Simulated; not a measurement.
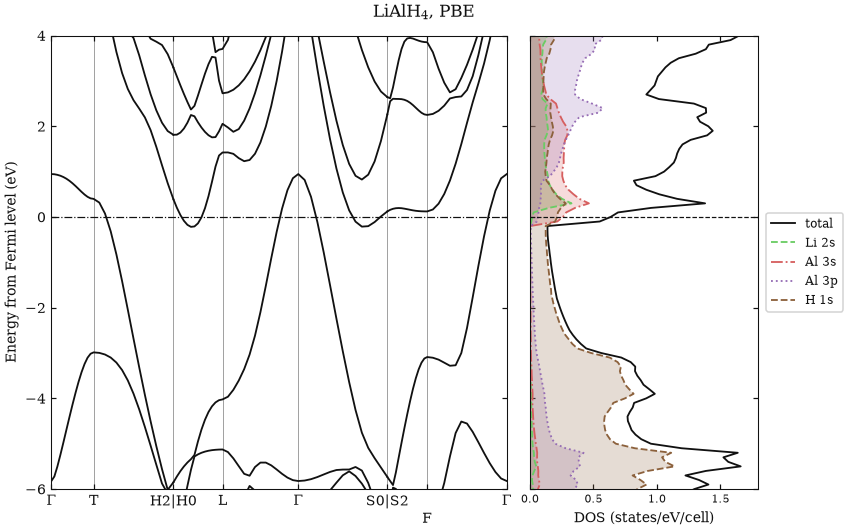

Band structure and density of states of LiAlH$_{4}$, space group R-3m (No. 166), 6 atoms in the cell. Computed with an electronic-structure code: DFT PBE, scalar-relativistic, plane waves, PAW, no spin polarisation, 12×12×12 k mesh, 420 eV cutoff, Gaussian smearing of 0.1 eV. Energies are counted from the Fermi level. The partial curves are projected on Löwdin-orthogonalised atomic shells; they sum to less than the total at higher energies, where shells without a projector contribute.

A metal: 2 bands cross the Fermi level along this path. The last band that the electron count would fill rises to 0.95 eV above the Fermi level at Γ, leaving holes there, and the next band dips to 0.22 eV below it between H0 and L, holding electrons: an overlap of 1.16 eV. Bands cross the Fermi level on T–H2, H0–L, L–Γ, Γ–S0 and F–Γ, and not on Γ–T and S2–F. At Γ the nearest levels lie 5.82 eV below and 0.95 eV above the Fermi level.

The structure is an invented one, so it need not be a known or stable phase.

Time and hardware: the PBE single point behind this (6 atoms in its input) took 98 s on one thread of Arm Neoverse N1, with a peak memory of 0.44 GiB. The host was shared, so the time is rough. The program was a development build.
